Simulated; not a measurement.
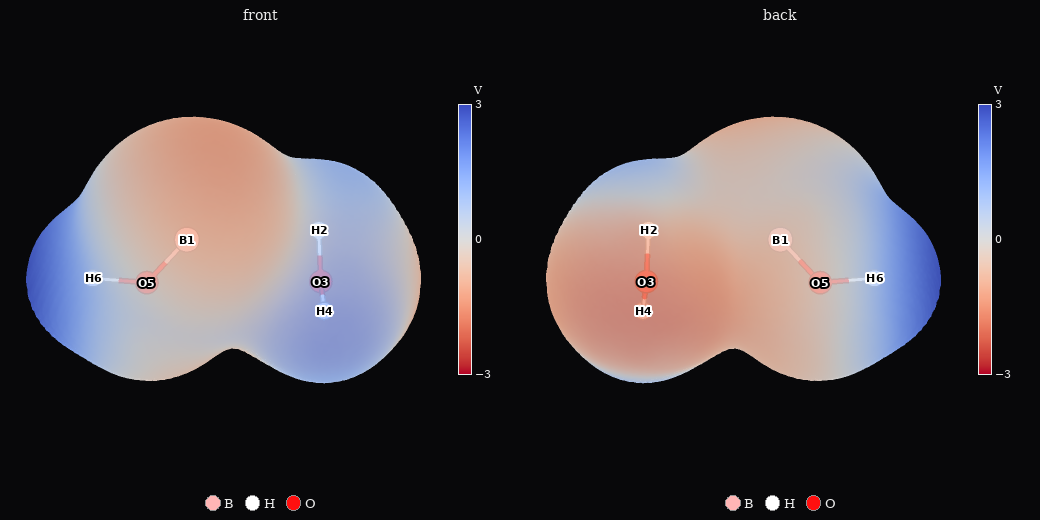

Figure 1: BHO···H2O. The molecular electrostatic potential painted on the density surface at 0.001 e/bohr³, seen from the front and from behind; red is negative and blue positive.

Not at a stationary point (largest force 0.7 eV/Å).

The calculation used RKS B3LYP-D4/def2-SVP.

Input

```
crystal:
  periodic: [false, false, false]
  atoms:
    - { symbol: B, position_ang: [0.0, 0.0, 0.0] }
    - { symbol: H, position_ang: [0.7099, 0.0, 1.1951] }
    - { symbol: O, position_ang: [1.6038, 0.0, 0.1408] }
    - { symbol: H, position_ang: [1.9037, -0.9519, -0.0141] }
    - { symbol: O, position_ang: [-1.2211, 0.0, -0.705] }
    - { symbol: H, position_ang: [-1.7308, -0.8467, -0.4965] }
basis:
  gaussian: { orbitals: def2-SVP }
hamiltonian:
  xc: b3lyp
  dispersion: d4
relax:
  f_tol: 0.15
  max_steps: 25
  restrain:
    - { distance: [1, 2], at: 1.01, k: 30.0 }
    - { distance: [0, 1], at: 2.39, k: 30.0 }
    - { distance: [0, 2], at: 2.61, k: 30.0 }
output:
  orbitals: {}
```

Launched as:

```sh
dft run input.yaml --threads 1 --pin off --max-ram 2048MiB --backend cpu --events-out ev --progress --plain --runs-dir out
```

The fields are those of the run's last geometry, not of the input's.

Describe the electrostatic potential map.

The most negative region (about −1.6 V, or −37 kcal/mol for a unit charge) lies over O3, the most positive (about +2.7 V, or +62 kcal/mol for a unit charge) over H6. O3 is a likely acceptor of a hydrogen bond.

Cost: the B3LYP-D4/def2-SVP relaxation behind this (6 atoms in its input) took 14 s on one thread of Arm Neoverse V2, with a peak memory of 0.11 GiB. The host was shared, so the time is rough. The program was a development build.
